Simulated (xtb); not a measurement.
# GePH4 (SMILES [PH2][GeH2]): GFN1-xTB

Aim: the vertical doublet–quartet gap of GePH4 at GFN1-xTB, from 2 runs. 

The results are computed with xtb 6.7.1.

13 further runs of the same task are left out: 13 set aside as unsound or not needed.

## Step 1: The structure to begin with

GePH4 has 6 atoms, charge 0, and is taken as a doublet. SMILES: `[PH2][GeH2]`. The shape comes from GFN2-xTB, which is rough for such elements, and wasn't checked as a minimum. This is one conformer, not always the lowest.

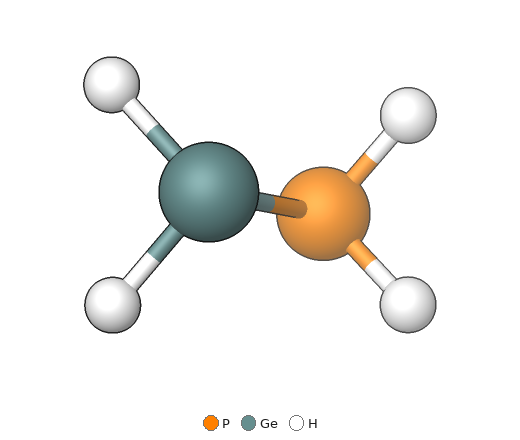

The structure, seen from a chosen angle (phosphorus orange, germanium teal, hydrogen white).

## Step 2: Energy and forces at GFN1-xTB

.CHRG

```
0
```

.UHF

```
1
```

struc.xyz

```xyz
6

P     -0.72548000    -0.97320000    -0.03492000
Ge     0.67656000     0.86549000     0.02718000
H     -0.08690000    -1.70332000     0.95830000
H     -0.06065000    -1.65207000    -1.04664000
H      0.10779000     1.76662000    -1.11924000
H      0.08869000     1.69648000     1.21532000
```

Launch:

```
$ xtb struc.xyz --grad --gfn 1 -P 1 > run.log 2> xtb.err
```

Output (excerpt; [...] marks lines left out):

```text
* xtb version 6.7.1
[...]
          :  # basis functions                  28          :
[...]
          :  # electrons                        13          :
[...]
          :  Hamiltonian                  GFN1-xTB          :
[...]
          :  net charge                          0          :
          :  unpaired electrons                  1          :
[...]
   *** convergence criteria satisfied after 10 iterations ***
[...]
         ::                     SUMMARY                     ::
         :::::::::::::::::::::::::::::::::::::::::::::::::::::
         :: total energy              -6.419755134302 Eh    ::
         :: gradient norm              0.034127278806 Eh/a0 ::
         :: HOMO-LUMO gap              3.923379493911 eV    ::
         ::.................................................::
         :: SCC energy                -6.451349138150 Eh    ::
         :: -> electrostatic           0.010575286014 Eh    ::
         :: repulsion energy           0.033172072108 Eh    ::
         :: dispersion energy         -0.001578068260 Eh    ::
         :: halogen bond corr.         0.000000000000 Eh    ::
         :: add. restraining           0.000000000000 Eh    ::
         :: total charge              -0.000000000000 e     ::
         :::::::::::::::::::::::::::::::::::::::::::::::::::::
[...]
         7        1.0000           -0.3660083              -9.9596 (HOMO)
         8                         -0.2218267              -6.0362 (LUMO)
[...]
     #   Z sym  total        # sym  WBO       # sym  WBO       # sym  WBO
 ---------------------------------------------------------------------------
     1  15 P    3.223 --     2 Ge   1.269     4 H    0.934     3 H    0.934
     2  32 Ge   3.263 --     1 P    1.269     6 H    0.936     5 H    0.936
     3   1 H    1.002 --     1 P    0.934
     4   1 H    1.002 --     1 P    0.934
     5   1 H    0.996 --     2 Ge   0.936
     6   1 H    0.996 --     2 Ge   0.936
 ---------------------------------------------------------------------------
[...]
          | TOTAL ENERGY               -6.419755134302 Eh   |
          | GRADIENT NORM               0.034127278806 Eh/α |
          | HOMO-LUMO GAP               3.923379493911 eV   |
           -------------------------------------------------
[...]
```

Standard error:

```text
normal termination of xtb
```

Wall time 0.025 s (1 thread of Intel Xeon Platinum 8488C (Sapphire Rapids), shared host).

## Step 3: The quartet at the same level

struc.xyz

```xyz
6

P     -0.72548    -0.97320    -0.03492
Ge     0.67656     0.86549     0.02718
H     -0.08690    -1.70332     0.95830
H     -0.06065    -1.65207    -1.04664
H      0.10779     1.76662    -1.11924
H      0.08869     1.69648     1.21532
```

Launch:

```
$ xtb struc.xyz --grad --uhf 3 --gfn 1 | tee struc.out
```

Output (excerpt; [...] marks lines left out):

```text
* xtb version 6.7.1
[...]
          :  # basis functions                  28          :
[...]
          :  # electrons                        13          :
[...]
          :  Hamiltonian                  GFN1-xTB          :
[...]
          :  net charge                          0          :
          :  unpaired electrons                  3          :
[...]
   *** convergence criteria satisfied after 15 iterations ***
[...]
         ::                     SUMMARY                     ::
         :::::::::::::::::::::::::::::::::::::::::::::::::::::
         :: total energy              -6.198670512871 Eh    ::
         :: gradient norm              0.072870174696 Eh/a0 ::
         :: HOMO-LUMO gap              0.250313465004 eV    ::
         ::.................................................::
         :: SCC energy                -6.230264516719 Eh    ::
         :: -> electrostatic           0.002368871935 Eh    ::
         :: repulsion energy           0.033172072108 Eh    ::
         :: dispersion energy         -0.001578068260 Eh    ::
         :: halogen bond corr.         0.000000000000 Eh    ::
         :: add. restraining           0.000000000000 Eh    ::
         :: total charge               0.000000000000 e     ::
         :::::::::::::::::::::::::::::::::::::::::::::::::::::
[...]
         8        0.9922           -0.1835909              -4.9958 (HOMO)
         9        0.0078           -0.1743921              -4.7455 (LUMO)
[...]
     #   Z sym  total        # sym  WBO       # sym  WBO       # sym  WBO
 ---------------------------------------------------------------------------
     1  15 P    3.147 --     2 Ge   1.254     3 H    0.913     4 H    0.913
     2  32 Ge   3.266 --     1 P    1.254     5 H    0.914     6 H    0.914
     3   1 H    1.019 --     1 P    0.913
     4   1 H    1.019 --     1 P    0.913
     5   1 H    0.995 --     2 Ge   0.914
     6   1 H    0.995 --     2 Ge   0.914
 ---------------------------------------------------------------------------
[...]
          | TOTAL ENERGY               -6.198670512871 Eh   |
          | GRADIENT NORM               0.072870174696 Eh/α |
          | HOMO-LUMO GAP               0.250313465004 eV   |
           -------------------------------------------------
[...]
```

Standard error:

```text
normal termination of xtb
```

It took 0.025 s on 1 thread of Intel Xeon Platinum 8488C (Sapphire Rapids), shared host.

## Step 4: Summary of results

Level: GFN1-xTB.

```
                                        quantity         value
                           doublet: total energy   -6.41976 Eh
                          doublet: dipole moment        1.98 D
            doublet: HOMO energy (partly filled)      -9.96 eV
                            doublet: LUMO energy      -6.04 eV
                      doublet: dispersion energy  -4.14 kJ/mol
               doublet: largest force on an atom    1.301 eV/Å
                           quartet: total energy   -6.19867 Eh
                          quartet: dipole moment        1.59 D
            quartet: HOMO energy (partly filled)      -5.00 eV
                            quartet: LUMO energy      -4.75 eV
                      quartet: dispersion energy  -4.14 kJ/mol
               quartet: largest force on an atom    2.743 eV/Å
vertical energy of the quartet above the doublet      6.016 eV
```

The method runs without spin polarisation, so open shells lack the exchange term that lowers high spin: such gaps come out too high and can have the wrong sign. The largest force (doublet) is 1.30 eV/Å: the shape isn't a stationary point for this species at this level. At this shape the quartet lies 6.02 eV (139 kcal/mol) above the doublet.
